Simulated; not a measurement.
## Single-point calculation of CoO

CoO (P6₃mc, 4 atoms in the cell), computed with DFT PBE+U, scalar-relativistic, plane waves, PAW, Ueff = 3.32 eV on Co d, spin-polarised.

The structure was built on a prototype by a generator; it need not be a known phase. Figures and captions count atoms from 1; the log counts them from 0 in places.

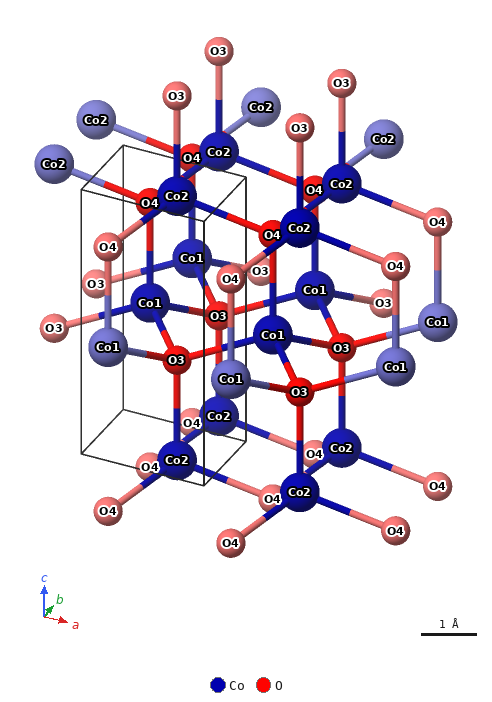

**Figure 1.** The input geometry (ball-and-stick view of the cell of the calculation, repeated 2 × 2 × 1, seen slightly off an axis; neighbours outside the cell are drawn fainter; atoms are numbered from 1 in the order of the input). Near neighbours in the crystal (not all of them lie inside the picture): Co has 4 O at 1.89 to 1.90 Å; O has 4 Co at 1.89 to 1.90 Å.

## Input
```yaml
crystal:
  lattice:
    - [3.11642338, 0.0, 0.0]
    - [-1.55821169, 2.69890182, 0.0]
    - [0.0, 0.0, 4.99281485]
  atoms:
    - { symbol: Co, position: [0.33333333, 0.66666667, 0.5], spin: 3.0 }
    - { symbol: Co, position: [0.66666667, 0.33333333, 0.0], spin: 3.0 }
    - { symbol: O, position: [0.66666667, 0.33333333, 0.37901] }
    - { symbol: O, position: [0.33333333, 0.66666667, 0.87901] }
basis:
  ecutwfc: 420
kpoints:
  mp_grid: { grid: [6, 6, 4] }
hamiltonian:
  xc: pbe
  hubbard: { sites: [{ species: Co, l: d, u_eff: 3.32 }] }
scf:
  occupations: { method: gaussian, width: 0.1 }
  lower_state_search: "off"
output:
  forces: true
  stress: true
  eigenvalues: true
  populations: true
magnetization:
  spin_polarized: true
```

Machine: 2 threads of Intel Xeon @ 2.70GHz, 189 GiB of memory available, shared host.

Launch command:
```bash
dft run input.yaml --threads 2 --pin off --max-ram 5120MiB --backend cpu --events-out ev --progress --plain --runs-dir out
```

## The program's output
```
Co: projections on atomic orbitals take those of the free atom [Ne] 3s2 3p6 3d7 4s2, of charge +0.00 (hamiltonian.pseudopotentials.projection_atoms); the dataset's partial waves leave at most 1.4e-6 of an orbital's norm unspanned inside its sphere
O: projections on atomic orbitals take those of the free atom [He] 2s2 2p4, of charge +0.00 (hamiltonian.pseudopotentials.projection_atoms); the dataset's partial waves leave at most 1.9e-8 of an orbital's norm unspanned inside its sphere
Engine: dft, x86_64-unknown-linux-gnu
Pseudopotentials: kind: paw
Pseudopotential: Co, paw, valence charge 17, recommended cutoff 420 eV (normal), Co.paw
Pseudopotential: O, paw, valence charge 6, recommended cutoff 420 eV (normal), O.paw
Functional definition: PBE
  parameter kappa = 0.804
  parameter beta = 0.06672455060314922
  exchange = pbe_x(kappa = kappa, mu = beta*pi^2/3)
  correlation = pbe_c(beta = beta)
Crystal: 4 atoms, lattice volume = 41.994 Å³
Basis set: ecut = 420 eV, 833 PW (Γ), exchange–correlation on 48×48×72 points (8 copies of the dense FFT grid, shifted against one another)
Bands: 32, of which v1, the nominal top of the filled ones, is band 23 counted from 1 (22 counted from 0)
Symmetry: 12 space group operations
Space group: P63mc (ITA 186), of the structure as read, at distance tolerance 3.5e-5 Å
Magnetic group: BNS 186.203 (UNI 1433), of the structure as read, at distance tolerance 3.5e-5 Å
k-points: 21 of 144 (time reversal used)
Non-local potential: Co, projectors of the file, l = 0: 3, l = 1: 2, l = 2: 3, l = 3: 1
Non-local potential: O, projectors of the file, l = 0: 2, l = 1: 2, l = 2: 1
PAW form: soft (Blöchl's): semilocal exchange-correlation on the pseudo side does not see the compensation charge
PAW one-centre angular grid: Co, 590 points (default); XC on 64 Gauss nodes
PAW one-centre angular grid: O, 110 points (default); XC on 64 Gauss nodes
Initial density: superposition of atomic densities (chi_scale 0.1, normalization cell, long waves kept (reshape's long-wave potential 0.00 eV rms))
Starting moments: Σ|m| = 6 μB on 2 of 4 sites
Initial wavefunctions: pseudopotential atomic-orbital guess
Functional: x = pbe(κ = 0.804, μ = 0.2195149727645171), c = pbe(β = 0.06672455060314922)
SCF iter   1: F=—  HF=-11382.951627 eV  |F-HF|=—  |Δ(HF+E_count)|=         —  Δρ=2.26e-1 (↑5.82e-2 ↓2.26e-1)  dr2=2.47e1  dr2_m=2.97e0  M=4.647 μB ∫|m|=4.647 μB  β_m=0.30  ethr=3.10e-3  ⟨swp⟩=5.4  Hψ=4790  notcnv=0  defer=2
preconditioner: auto → Kerker (q_TF=auto, 2.770 Å⁻¹)  [metal: Δε(μ)=0.065 eV  Ē_g=13.406 eV  σ=0.100 eV  W_gap=0.35  n_scr=22 (ndim 8)  ℏωp=31.4 eV  f_vac=0.000  D(μ)=4.51/eV (n_scr^D=54)]
spin=Collinear: Kerker preconditioning applied to the charge; magnetization (m = ρ↑ − ρ↓) channel mixes plain (no charge-response kernel on spin).
SCF iter   2: F=—  HF=-11380.489917 eV  |F-HF|=—  |Δ(HF+E_count)|=    2.46e0  Δρ=4.48e-2 (↑4.48e-2 ↓4.22e-2)  dr2=1.27e0  dr2_m=2.75e-1  M=6.000 μB ∫|m|=6.001 μB  β_m=0.30  ethr=3.10e-3  ⟨swp⟩=3.0  Hψ=3129  notcnv=0  defer=130
Mixer restart at iter 2: flushing history
spin-set hold released at iteration 2 (the charge has settled, or the pull on large starting moments outlasts its swing): the magnetisation degrees of freedom join the quasi-Newton model from the next iteration; the mixer history was flushed
SCF iter   3: F=—  HF=-11380.803731 eV  |F-HF|=—  |Δ(HF+E_count)|=   3.14e-1  Δρ=4.58e-2 (↑2.94e-2 ↓4.58e-2)  dr2=8.71e-1  dr2_m=2.60e-1  M=5.993 μB ∫|m|=5.993 μB  β_m=0.65  ethr=2.77e-3  ⟨swp⟩=2.1  Hψ=1902  notcnv=0  defer=145
SCF iter   4: F=—  HF=-11381.869566 eV  |F-HF|=—  |Δ(HF+E_count)|=    1.07e0  Δρ=2.96e-2 (↑1.41e-2 ↓2.96e-2)  dr2=3.07e-1  dr2_m=6.81e-2  M=5.999 μB ∫|m|=6.002 μB  β_m=0.82  ethr=1.89e-3  ⟨swp⟩=2.4  Hψ=1906  notcnv=0  defer=145
SCF iter   5: F=—  HF=-11382.375809 eV  |F-HF|=—  |Δ(HF+E_count)|=   5.06e-1  Δρ=1.20e-2 (↑7.01e-3 ↓1.20e-2)  dr2=2.56e-2  dr2_m=2.38e-2  M=6.000 μB ∫|m|=6.009 μB  β_m=0.82  ethr=6.67e-4  ⟨swp⟩=2.1  Hψ=2722  notcnv=0  defer=145
SCF iter   6: F=—  HF=-11382.444796 eV  |F-HF|=—  |Δ(HF+E_count)|=   6.90e-2  Δρ=5.14e-3 (↑3.82e-3 ↓5.14e-3)  dr2=1.94e-2  dr2_m=1.28e-3  M=6.000 μB ∫|m|=6.007 μB  β_m=0.88  ethr=5.56e-5  ⟨swp⟩=2.5  Hψ=2588  notcnv=0  defer=145
SCF iter   7: F=—  HF=-11382.446444 eV  |F-HF|=—  |Δ(HF+E_count)|=   1.65e-3  Δρ=1.54e-3 (↑1.38e-3 ↓1.54e-3)  dr2=2.43e-3  dr2_m=2.50e-4  M=6.000 μB ∫|m|=6.007 μB  β_m=0.93  ethr=4.21e-5  ⟨swp⟩=2.0  Hψ=1938  notcnv=0  defer=145
SCF iter   8: F=—  HF=-11382.447069 eV  |F-HF|=—  |Δ(HF+E_count)|=   6.25e-4  Δρ=1.24e-3 (↑4.52e-4 ↓1.24e-3)  dr2=2.76e-4  dr2_m=1.38e-4  M=6.000 μB ∫|m|=6.007 μB  β_m=0.96  ethr=5.28e-6  ⟨swp⟩=2.0  Hψ=1819  notcnv=0  defer=145
SCF iter   9: F=—  HF=-11382.447993 eV  |F-HF|=—  |Δ(HF+E_count)|=   9.24e-4  Δρ=4.26e-4 (↑2.02e-4 ↓4.26e-4)  dr2=4.34e-5  dr2_m=1.24e-5  M=6.000 μB ∫|m|=6.007 μB  β_m=0.98  ethr=6.01e-7  ⟨swp⟩=2.0  Hψ=1830  notcnv=0  defer=145
SCF iter  10: F=—  HF=-11382.448058 eV  |F-HF|=—  |Δ(HF+E_count)|=   6.53e-5  Δρ=3.07e-4 (↑5.79e-5 ↓3.07e-4)  dr2=1.77e-5  dr2_m=7.77e-6  M=6.000 μB ∫|m|=6.007 μB  β_m=0.99  ethr=9.44e-8  ⟨swp⟩=2.6  Hψ=2161  notcnv=0  defer=145
SCF iter  11: F=—  HF=-11382.448091 eV  |F-HF|=—  |Δ(HF+E_count)|=   3.30e-5  Δρ=1.01e-4 (↑4.55e-5 ↓1.01e-4)  dr2=2.03e-6  dr2_m=8.26e-7  M=6.000 μB ∫|m|=6.007 μB  β_m=1.00  ethr=3.84e-8  ⟨swp⟩=2.1  Hψ=2163  notcnv=0  defer=145
SCF iter  12: F=—  HF=-11382.448099 eV  |F-HF|=—  |Δ(HF+E_count)|=   7.32e-6  Δρ=3.43e-5 (↑1.68e-5 ↓3.43e-5)  dr2=6.42e-7  dr2_m=5.40e-8  M=6.000 μB ∫|m|=6.007 μB  β_m=1.00  ethr=4.41e-9  ⟨swp⟩=2.1  Hψ=2040  notcnv=0  defer=145
SCF iter  13: F=-11382.448099 eV  HF=-11382.448099 eV  |F-HF|=2.56e-8  |Δ(HF+E_count)|=   2.25e-7  Δρ=5.86e-6 (↑5.86e-6 ↓5.33e-6)  dr2=4.44e-8  dr2_m=1.75e-9  M=6.000 μB ∫|m|=6.007 μB  ethr=2.17e-10  ⟨swp⟩=9.0  Hψ=6492  notcnv=0
SCF 1 converged in 13 iterations: F = -11382.448099 eV  dr2 = 4.44e-8
  greatest PAW one-centre occupation: 1.004 electrons in one spin orbital (limit 2), on the Co atom at site 0 (counted from 0), in its partial waves of l = 1
```

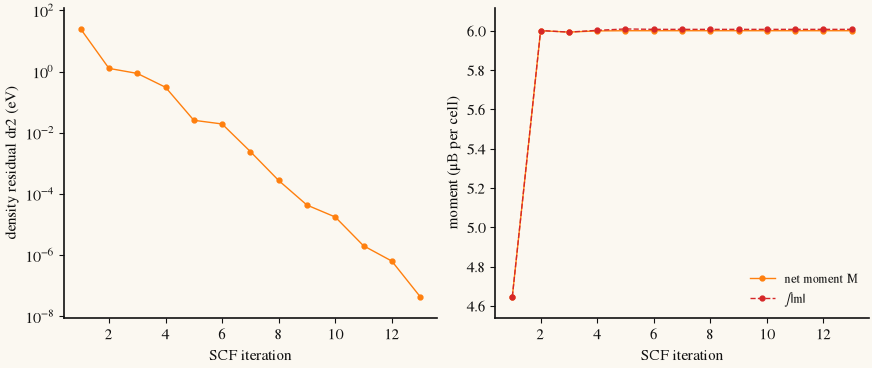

**Figure 2.** Convergence of the self-consistent field: density residual dr2 and magnetic moment against the SCF iteration. The residual falls at every step. The net moment goes from 4.6 to 6.0 μB per cell.

```
SCF converged after 13 iterations
Magnetization: 6.0000 μB (26.0000 up, 20.0000 down)
Absolute magnetization: 6.0044 μB (∫|ρ↑−ρ↓|, with the PAW one-centre terms)
Spin contamination: 0.0080 ħ² per cell (⟨S²⟩ above its minimum at these occupations)
Per-site moments (μB) at R_I (Å): [(2.388845521814042, 0.7805847869731313), (2.388845521814044, 0.7805847869731313), (0.2342101062195395, 0.7805847869731313), (0.23421010621953936, 0.7805847869731313)]
Free energy (F): -11382.448099 eV
Harris-Foulkes:  -11382.448099 eV  (|F-HF|=2.56e-8)
Internal energy: -11382.448091 eV  (E = F + TS)
E sigma→0 (E₀):  -11382.448095 eV
Entropy (-TS):   -0.000008 eV (-0.002 meV/atom)
Fermi energy:    12.734353 eV
--- Per-component energies (eV) ---
  E_band       = -692.553144
  E_kinetic    = 1246.886836
  E_local      = -7530.115654  (includes V_loc(G=0)·N_el)
  E_nonlocal   = 1029.605075
  E_hartree    = 3117.253304
  E_xc         = -460.256999
  E_vxc        = -591.592473  (∫ρ·V_xc dr)
  E_hubbard    = 1.414485  (on-site DFT+U / exact-exchange correction)
  E_vhub       = -21.518334  (the Hubbard potential's part of the band-sum identity)
  E_paw        = -3356.088509  (= ΣΔE_a)
  E_vpaw       = -1060.338650  (= ΣTr[D̂ρ^β])
  E_aug_tail   = 0.004771  (compensation charges beyond the density's cutoff)
  E_ewald      = -5431.151400
  E_smearing   = -0.000008  (= −TS)
  E_closure    = -0.000000  (closes the sum)
  Σ components = -11382.448099   (vs F -11382.448099, Δ=0.00e0)
--- Forces (eV/Å), atoms counted from 1 ---
  atom   1  Co     0.00000000    -0.00000000    -0.18600120
  atom   2  Co    -0.00000000     0.00000000    -0.18600120
  atom   3  O      0.00000000    -0.00000000     0.18603466
  atom   4  O     -0.00000000     0.00000000     0.18603466
  max |Σ_I F_I| component: 6.69e-5 eV/Å
--- Stress (GPa, compression-positive) ---
       32.346021       0.000000       0.000000
        0.000000      32.346021       0.000000
        0.000000      -0.000000      33.161809
  P = ⅓ Tr σ = 32.6180 GPa (326.180 kbar)
--- Band table (eV; the first three rows and the last of 42) ---
  k-point 0 ↑: bands = ["-84.1422", "-84.1402", "-47.4629", "-47.4629", "-47.4575", "-47.4575", "-47.3965", "-47.3630", "-7.7093", "-6.9641", "5.1014", "5.1014", "5.1183", "5.2164", "5.5132", "5.5132", "8.4478", "8.4478", "8.5059", "8.8233", "8.8233", "11.5479", "11.5479", "12.2708", "12.5202", "12.5202", "12.9332", "18.4382", "20.3039", "26.5438", "26.5438", "27.5093"]
  k-point 1 ↑: bands = ["-84.1418", "-84.1403", "-47.4621", "-47.4621", "-47.4582", "-47.4582", "-47.3916", "-47.3680", "-7.5970", "-7.0690", "4.8983", "5.0314", "5.1422", "5.1422", "5.4299", "5.4299", "8.5338", "8.5338", "8.8100", "8.8100", "9.2067", "11.5520", "11.6737", "11.6737", "12.3691", "12.3691", "13.9882", "17.3711", "21.3320", "25.6350", "26.5095", "26.5095"]
  k-point 2 ↑: bands = ["-84.1409", "-84.1409", "-47.4602", "-47.4602", "-47.4602", "-47.4602", "-47.3798", "-47.3798", "-7.3291", "-7.3291", "4.7913", "4.7913", "5.2652", "5.2652", "5.2652", "5.2652", "8.7065", "8.7065", "8.7065", "8.7065", "10.4802", "10.4802", "12.0096", "12.0096", "12.0096", "12.0096", "15.6587", "15.6587", "23.1876", "23.1876", "26.7182", "26.7182"]
  k-point 20 ↓: bands = ["-80.9974", "-80.9974", "-44.3915", "-44.3915", "-44.3835", "-44.3835", "-44.3423", "-44.3423", "-6.2091", "-6.2091", "6.0432", "6.0432", "6.4597", "6.4597", "8.2392", "8.2392", "11.0547", "11.0547", "11.1570", "11.1570", "13.6213", "13.6213", "14.7998", "14.7998", "15.4829", "15.4829", "21.4535", "21.4535", "21.8928", "21.8928", "23.7797", "23.7797"]
Occupation matrices written to [file]
--- Löwdin populations: 4 sites ---
  site symbol       q [e]    m [muB]
     0     Co     15.8422     2.5880
     1     Co     15.8422     2.5880
     2      O      7.0195     0.3706
     3      O      7.0195     0.3706
  spilling = 0.006011 (of n_electrons = 46.000000)
```

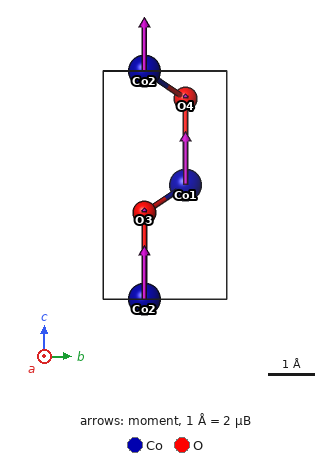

**Figure 3.** Magnetic moments of the sites as pink arrows (ball-and-stick view of the cell of the calculation, along the a axis; atoms are numbered from 1 in the order of the input); small moments hardly show. The run is collinear, so the axis drawn is arbitrary. Site moments: Co1, Co2 (2.39 μB); O3, O4 (0.23 μB). They are counted near the atoms and needn't add up to the moment of the cell.

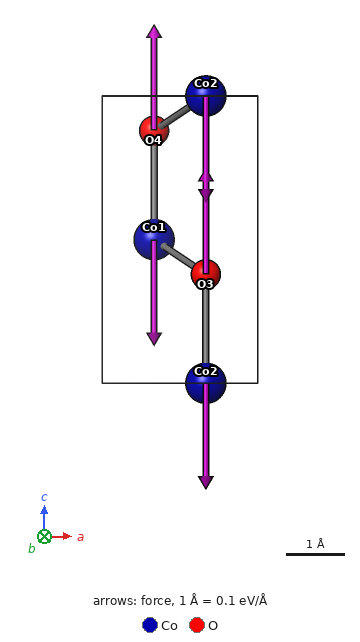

**Figure 4.** Forces on the atoms as pink arrows (ball-and-stick view of the cell of the calculation, along the b axis; atoms are numbered from 1 in the order of the input). The largest act on O3, O4 (0.19 eV/Å); Co1, Co2 (0.19 eV/Å). The geometry is not a stationary point of this energy.

## Results in brief

- outcome: converged
- space group (tolerance 0.01 Å): P6₃mc (186)
- electrons treated: 46
- free energy: −11382.4481 eV
- Fermi energy: 12.734 eV
- gap on the k-point mesh: 0.41 eV
- net moment of the cell: 6.00 μB
- integrated absolute moment: 6.00 μB
- pressure: 32.62 GPa
- largest force (length of the vector): 0.186 eV/Å
- wall time: 7.4 s (CPU time 13 s)
- peak memory: 0.37 GiB

## Remarks

The electronic state found may not be the lowest one. The cell is under a pressure of 33 GPa at this level, so it is not at its equilibrium volume.
